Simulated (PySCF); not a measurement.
## Geometry relaxation, with input and output: CH4BFSi

- system: CH4BFSi
- method: PBE0-D3(BJ)/def2-SVP geometry optimisation, gas phase (PySCF 2.14.0)

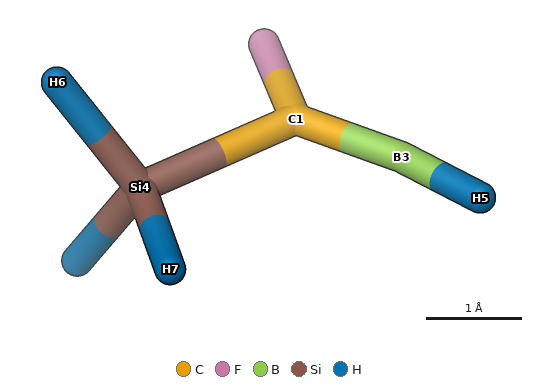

**Figure 1.** The structure as given in the input (stick view, seen at a tilt; atoms are numbered from 1 in the order of the input).

### Input
```
{"job": {"xc": "PBE0", "basis": "def2-SVP", "d3": "d3bj", "grid": 2, "kind": "geom", "shake": 0.01}, "charge": 0, "multiplicity": 1}
C      0.949054    -0.120193    -0.046510
F      1.834226     0.881029    -0.333630
B      0.973196    -1.443417     0.226130
Si    -0.801681     0.654316    -0.080289
H      0.812918    -2.550010     0.475124
H     -0.882557     1.725388     0.922641
H     -1.797884    -0.399339     0.223524
H     -1.041195     1.223673    -1.414890
```

The first line tells a small driver script what to run in PySCF; the rest is the geometry in Å.

Hardware: 1 CPU thread, shared host.

Command:
```bash
OMP_NUM_THREADS=1 python <driver script> task.json out
```

### Log
```
step   0  E = -454.06877152  max force = 0.062685
step   1  E = -454.07418691  max force = 0.005818
step   2  E = -454.07509883  max force = 0.003913
step   3  E = -454.07534088  max force = 0.003252
step   4  E = -454.07559275  max force = 0.004456
step   5  E = -454.07571499  max force = 0.003592
step   6  E = -454.07591562  max force = 0.002036
step   7  E = -454.07642358  max force = 0.005336
step   8  E = -454.07683267  max force = 0.003921
step   9  E = -454.07957915  max force = 0.027001
step  10  E = -453.57578030  max force = 1.200437
step  11  E = -454.05170639  max force = 0.128209
step  12  E = -454.07936993  max force = 0.041252
step  13  E = -454.08416812  max force = 0.028703
step  14  E = -454.08768317  max force = 0.008638
step  15  E = -454.08896623  max force = 0.004097
step  16  E = -454.08929755  max force = 0.001777
step  17  E = -454.08932829  max force = 0.000830
step  18  E = -454.08933332  max force = 0.000198
optimisation converged
```

### Trajectory as extended XYZ (Å, eV, eV/Å), 19 frames, from step=0 to step=18
```
8
Properties=species:S:1:pos:R:3:forces:R:3 step=0 energy=-12355.84062
C     0.9490   -0.1202   -0.0465   -0.0062   3.2234  -0.6901
F     1.8342    0.8810   -0.3336   -0.1414  -0.7866   0.1922
B     0.9732   -1.4434    0.2261    0.1566  -0.7126   0.1446
Si   -0.8017    0.6543   -0.0803    0.4653  -0.8545   0.1358
H     0.8129   -2.5500    0.4751   -0.2115  -1.1462   0.2557
H    -0.8826    1.7254    0.9226    0.0176   0.2961   0.3194
H    -1.7979   -0.3993    0.2235   -0.2213  -0.1452   0.0309
H    -1.0412    1.2237   -1.4149   -0.0591   0.1255  -0.3885
8
Properties=species:S:1:pos:R:3:forces:R:3 step=1 energy=-12355.98798
C     0.9767   -0.0526   -0.0552   -0.0145  -0.1736   0.0345
F     2.0279    0.7387   -0.2849    0.0085   0.2677  -0.0668
B     0.8649   -1.4053    0.2339   -0.0066  -0.2972   0.0673
Si   -0.7613    0.6641   -0.0954    0.1034   0.2992  -0.0670
H     0.6291   -2.5415    0.4877   -0.1060   0.0387  -0.0020
H    -0.8845    1.7456    0.9293   -0.0601  -0.0043  -0.0039
H    -1.7553   -0.4122    0.2034    0.1216  -0.1291   0.0214
H    -1.0515    1.2350   -1.4465   -0.0463  -0.0012   0.0165
8
Properties=species:S:1:pos:R:3:forces:R:3 step=2 energy=-12356.01280
C     1.0043   -0.0490   -0.0589    0.0422  -0.0261  -0.0001
F     2.0212    0.7881   -0.3007    0.0054  -0.1346   0.0261
B     0.8419   -1.4008    0.2351    0.0647   0.2012  -0.0437
Si   -0.7326    0.6638   -0.0960   -0.0424   0.0231   0.0005
H     0.5289   -2.5172    0.4907   -0.0525   0.0192  -0.0011
H    -0.8966    1.7333    0.9355   -0.0148  -0.0152  -0.0074
H    -1.6608   -0.4692    0.2095    0.0055  -0.0595   0.0127
H    -1.0605    1.2229   -1.4431   -0.0079  -0.0082   0.0131
8
Properties=species:S:1:pos:R:3:forces:R:3 step=3 energy=-12356.01938
C     1.0172   -0.0404   -0.0621    0.0946   0.1672  -0.0423
F     2.0410    0.7863   -0.3040    0.0050  -0.1143   0.0208
B     0.8351   -1.3859    0.2329   -0.0650   0.0485  -0.0036
Si   -0.7251    0.6629   -0.0959   -0.0209  -0.0790   0.0189
H     0.4807   -2.4894    0.4891    0.0006  -0.0022   0.0005
H    -0.9113    1.7238    0.9395   -0.0083  -0.0071   0.0015
H    -1.6191   -0.5002    0.2128    0.0002  -0.0084   0.0019
H    -1.0728    1.2147   -1.4400   -0.0062  -0.0047   0.0024
8
Properties=species:S:1:pos:R:3:forces:R:3 step=4 energy=-12356.02624
C     1.0431   -0.0187   -0.0705    0.1399   0.2291  -0.0574
F     2.0838    0.7814   -0.3128   -0.0173  -0.0664   0.0107
B     0.8121   -1.3529    0.2288   -0.2013  -0.0619   0.0277
Si   -0.7105    0.6560   -0.0944    0.0253  -0.0957   0.0168
H     0.3940   -2.4333    0.4867    0.0768  -0.0352   0.0033
H    -0.9375    1.6992    0.9493   -0.0078   0.0034   0.0125
H    -1.5434   -0.5544    0.2177   -0.0033   0.0277  -0.0044
H    -1.0959    1.1945   -1.4326   -0.0122  -0.0011  -0.0094
8
Properties=species:S:1:pos:R:3:forces:R:3 step=5 energy=-12356.02956
C     1.0530   -0.0075   -0.0756    0.0739   0.1260  -0.0316
F     2.1059    0.7722   -0.3182   -0.0018  -0.0111  -0.0025
B     0.7942   -1.3363    0.2272   -0.1847  -0.0629   0.0260
Si   -0.7043    0.6546   -0.0939    0.0524  -0.0283   0.0010
H     0.3689   -2.4136    0.4873    0.0790  -0.0340   0.0032
H    -0.9503    1.6889    0.9548   -0.0084   0.0019   0.0095
H    -1.5117   -0.5731    0.2195    0.0038   0.0110   0.0001
H    -1.1097    1.1866   -1.4290   -0.0141  -0.0027  -0.0057
8
Properties=species:S:1:pos:R:3:forces:R:3 step=6 energy=-12356.03502
C     1.0635    0.0094   -0.0855   -0.0898  -0.0675   0.0197
F     2.1398    0.7490   -0.3302    0.0476   0.0656  -0.0204
B     0.7538   -1.3094    0.2253   -0.0854  -0.0291   0.0092
Si   -0.6935    0.6590   -0.0937    0.0884   0.1047  -0.0286
H     0.3466   -2.3925    0.4910    0.0433  -0.0173   0.0019
H    -0.9714    1.6766    0.9643   -0.0099  -0.0052  -0.0005
H    -1.4554   -0.5976    0.2236    0.0226  -0.0425   0.0132
H    -1.1375    1.1774   -1.4226   -0.0168  -0.0086   0.0054
8
Properties=species:S:1:pos:R:3:forces:R:3 step=7 energy=-12356.04884
C     1.0780    0.0357   -0.1025   -0.2459  -0.1084   0.0373
F     2.1918    0.7091   -0.3509    0.1063   0.0935  -0.0187
B     0.6788   -1.2599    0.2208   -0.1193  -0.0499   0.0112
Si   -0.6711    0.6718   -0.0945    0.1878   0.2744  -0.0743
H     0.2955   -2.3498    0.4956    0.0595  -0.0323   0.0011
H    -1.0077    1.6547    0.9798   -0.0215  -0.0199  -0.0055
H    -1.3297   -0.6454    0.2336    0.0663  -0.1307   0.0336
H    -1.1898    1.1556   -1.4097   -0.0333  -0.0268   0.0152
8
Properties=species:S:1:pos:R:3:forces:R:3 step=8 energy=-12356.05998
C     1.0696    0.0361   -0.0999   -0.1064   0.0731  -0.0122
F     2.1892    0.7060   -0.3442    0.0991  -0.0080  -0.0019
B     0.6633   -1.2605    0.2196   -0.2016  -0.0024   0.0117
Si   -0.6667    0.6852   -0.0981    0.1768   0.1241  -0.0388
H     0.2947   -2.3570    0.4902    0.0696  -0.0336   0.0029
H    -1.0142    1.6634    0.9760   -0.0312  -0.0198   0.0026
H    -1.2888   -0.6533    0.2409    0.0338  -0.1078   0.0236
H    -1.2013    1.1520   -1.4123   -0.0401  -0.0257   0.0121
8
Properties=species:S:1:pos:R:3:forces:R:3 step=9 energy=-12356.13471
C     1.0265    0.0582   -0.0935    1.3884   0.9397  -0.2749
F     2.2092    0.6564   -0.3052   -0.1442  -0.4940   0.0495
B     0.5250   -1.2251    0.2085   -1.0267   0.4038   0.0527
Si   -0.6280    0.7602   -0.1221    0.1838  -0.2297   0.0446
H     0.2513   -2.3571    0.4591    0.2628  -0.1289   0.0178
H    -1.0756    1.6819    0.9595   -0.1374  -0.0649   0.0793
H    -0.9654   -0.7077    0.2740   -0.4154  -0.3743   0.0473
H    -1.2973    1.1050   -1.4081   -0.1114  -0.0516  -0.0162
8
Properties=species:S:1:pos:R:3:forces:R:3 step=10 energy=-12342.42565
C     0.9641    0.0946   -0.0955    5.5844  -0.5149  -0.2026
F     2.2533    0.5282   -0.2512   -1.1206  -0.7283  -0.1249
B     0.2059   -1.0983    0.1908   59.2633 -39.3327  -9.2489
Si   -0.5388    0.8674   -0.1716   -2.0729   0.2101   0.0043
H     0.1612   -2.2767    0.4179    0.2373   0.3914  -0.1136
H    -1.2091    1.6134    0.9224   -0.1323  -0.0705   0.3646
H    -0.3063   -0.7319    0.2714  -61.7289  39.9782   9.6419
H    -1.4844    0.9752   -1.3120   -0.0302   0.0665  -0.3209
8
Properties=species:S:1:pos:R:3:forces:R:3 step=11 energy=-12355.37626
C     1.0029    0.0799   -0.0979    3.2348   0.7949  -0.3456
F     2.2424    0.5948   -0.2869   -0.6227  -0.7096   0.0479
B     0.3594   -1.1580    0.2017    4.1542  -1.0192  -0.3717
Si   -0.5780    0.8175   -0.1445   -0.3015  -0.0029  -0.0078
H     0.1985   -2.3183    0.4457    0.4654  -0.1712   0.0040
H    -1.1430    1.6512    0.9501   -0.1972  -0.1157   0.2005
H    -0.6460   -0.7474    0.2730   -6.5928   1.3153   0.5669
H    -1.3903    1.0523   -1.3690   -0.1402  -0.0917  -0.0943
8
Properties=species:S:1:pos:R:3:forces:R:3 step=12 energy=-12356.12902
C     1.0219    0.0708   -0.0981    2.1212   0.9739  -0.3274
F     2.2334    0.6266   -0.3016   -0.3912  -0.6511   0.0795
B     0.4389   -1.1867    0.2061   -0.3461   0.3890  -0.0101
Si   -0.5996    0.7866   -0.1317    0.0540  -0.1418   0.0221
H     0.2205   -2.3339    0.4566    0.3878  -0.1766   0.0151
H    -1.1092    1.6635    0.9584   -0.1693  -0.1002   0.1332
H    -0.8186   -0.7386    0.2712   -1.5248  -0.2038   0.1319
H    -1.3415    1.0835   -1.3888   -0.1317  -0.0895  -0.0443
8
Properties=species:S:1:pos:R:3:forces:R:3 step=13 energy=-12356.25958
C     1.0397    0.0730   -0.1011    1.4760   0.7536  -0.2340
F     2.2575    0.6038   -0.3017   -0.3735  -0.4996   0.0582
B     0.4489   -1.1800    0.2041   -0.7573   0.3931   0.0443
Si   -0.5972    0.7854   -0.1304    0.0740  -0.2486   0.0541
H     0.2524   -2.3322    0.4560    0.2808  -0.0874   0.0058
H    -1.1103    1.6651    0.9576   -0.1106  -0.0805   0.1130
H    -0.9053   -0.7325    0.2744   -0.5092  -0.1603   0.0048
H    -1.3398    1.0891   -1.3867   -0.0801  -0.0704  -0.0462
8
Properties=species:S:1:pos:R:3:forces:R:3 step=14 energy=-12356.35523
C     1.0849    0.0870   -0.1150    0.3827   0.4442  -0.1031
F     2.3136    0.5681   -0.3156   -0.3629  -0.4337   0.0858
B     0.3920   -1.1153    0.1998   -0.1568  -0.1961   0.0968
Si   -0.5689    0.7750   -0.1262   -0.0224   0.1776  -0.0418
H     0.2404   -2.2756    0.4626    0.2691  -0.0542  -0.0067
H    -1.1215    1.6244    0.9716   -0.0515  -0.0976   0.0844
H    -0.9487   -0.7648    0.2622   -0.0228   0.2477  -0.0904
H    -1.3460    1.0730   -1.3671   -0.0355  -0.0878  -0.0250
8
Properties=species:S:1:pos:R:3:forces:R:3 step=15 energy=-12356.39015
C     1.0645    0.0919   -0.1215    0.0014  -0.1378   0.0363
F     2.3270    0.4472   -0.3039   -0.0225   0.0845  -0.0309
B     0.3643   -1.1117    0.2051   -0.1688   0.2107  -0.0219
Si   -0.5740    0.8185   -0.1326    0.1353  -0.0364  -0.0070
H     0.3713   -2.2843    0.4689   -0.0923   0.0770  -0.0074
H    -1.1530    1.6354    0.9794    0.0006  -0.0605   0.0402
H    -0.9748   -0.7287    0.2378    0.1376  -0.0792   0.0030
H    -1.3792    1.1037   -1.3611    0.0088  -0.0583  -0.0123
8
Properties=species:S:1:pos:R:3:forces:R:3 step=16 energy=-12356.39916
C     1.0739    0.0934   -0.1246    0.0022  -0.0224  -0.0017
F     2.3323    0.4598   -0.3142   -0.0502  -0.0197   0.0103
B     0.3513   -1.0952    0.2045    0.0849  -0.0132  -0.0044
Si   -0.5619    0.8151   -0.1318   -0.0059   0.0914  -0.0219
H     0.3407   -2.2651    0.4727   -0.0253   0.0164  -0.0037
H    -1.1527    1.6113    0.9888    0.0037  -0.0337   0.0269
H    -0.9619   -0.7364    0.2336   -0.0143   0.0203   0.0067
H    -1.3759    1.0890   -1.3569    0.0049  -0.0390  -0.0123
8
Properties=species:S:1:pos:R:3:forces:R:3 step=17 energy=-12356.40000
C     1.0753    0.0950   -0.1245   -0.0119  -0.0086   0.0028
F     2.3314    0.4641   -0.3142    0.0135   0.0034  -0.0052
B     0.3563   -1.0944    0.2034   -0.0088  -0.0110   0.0088
Si   -0.5621    0.8161   -0.1321    0.0027   0.0427  -0.0142
H     0.3301   -2.2631    0.4710    0.0045  -0.0087  -0.0005
H    -1.1515    1.6063    0.9935   -0.0034  -0.0171   0.0030
H    -0.9604   -0.7322    0.2364    0.0042   0.0091   0.0017
H    -1.3734    1.0800   -1.3612   -0.0007  -0.0098   0.0036
8
Properties=species:S:1:pos:R:3:forces:R:3 step=18 energy=-12356.40014
C     1.0755    0.0949   -0.1250   -0.0024  -0.0102   0.0035
F     2.3326    0.4613   -0.3151    0.0044   0.0037  -0.0047
B     0.3550   -1.0937    0.2037    0.0016   0.0041   0.0032
Si   -0.5607    0.8190   -0.1330    0.0057   0.0085  -0.0064
H     0.3299   -2.2627    0.4712    0.0025  -0.0031  -0.0016
H    -1.1529    1.6037    0.9946   -0.0021  -0.0037   0.0019
H    -0.9591   -0.7293    0.2368   -0.0095   0.0000   0.0044
H    -1.3745    1.0786   -1.3610   -0.0002   0.0007  -0.0005
```

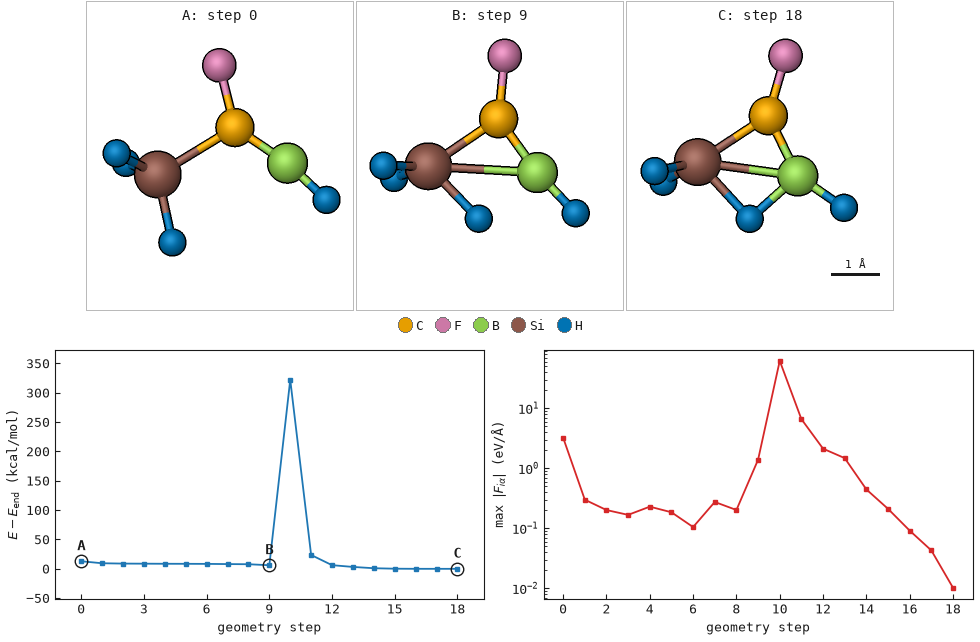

**Figure 2.** Frames of the relaxation (ball-and-stick view, seen on its broad side) above the curves, on which the letters mark them (steps are counted from 0).

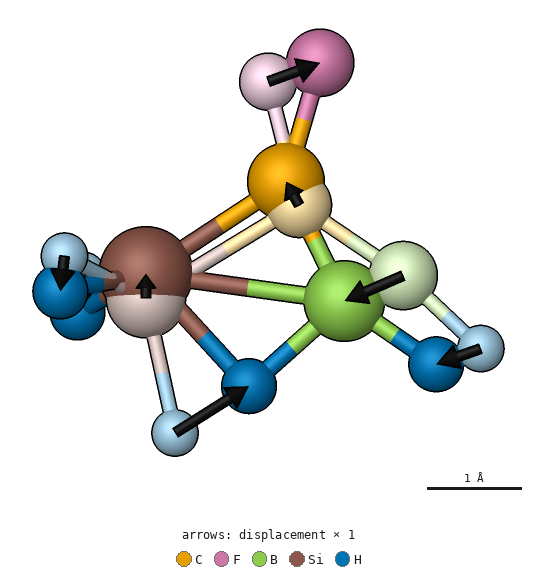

**Figure 3.** Start (faint) and end (solid) with the displacements as black arrows, at true length (ball-and-stick view, seen on its broad side). The two geometries are laid on each other by the best rigid fit. After 18 geometry steps the energy has fallen by 12.9 kcal/mol. The largest force component goes from 3.2 to 0.01 eV/Å. The largest move after the best rigid fit is that of H7, 0.94 Å. Largest moves by element: H 0.94 Å, B 0.69 Å, F 0.59 Å, C 0.29 Å, Si 0.26 Å. Among the contacts that change: B3–H7 2.961 → 1.364 Å, B3–Si4 2.765 → 2.147 Å, Si4–H7 1.482 → 1.641 Å, C1–Si4 1.915 → 1.789 Å. New bonds form: B3–H7 (2.96 → 1.36 Å), B3–Si4 (2.76 → 2.15 Å). Among the angles that change: F2–C1–Si4 107.0° → 139.1°, B3–C1–Si4 114.6° → 82.9°, C1–Si4–H7 108.9° → 80.7°. (Atoms are counted from 1 in the order of the input.)

### Key numbers

| quantity | value |
| --- | --- |
| outcome | converged |
| total energy | −454.089333 hartree |
| dipole moment | 2.37 D |
| point group | Cs |
| wall time | 66 s |
| peak memory | 0.43 GiB |

Hardware used: one thread of AMD EPYC 7R43. The machine was shared with other jobs.
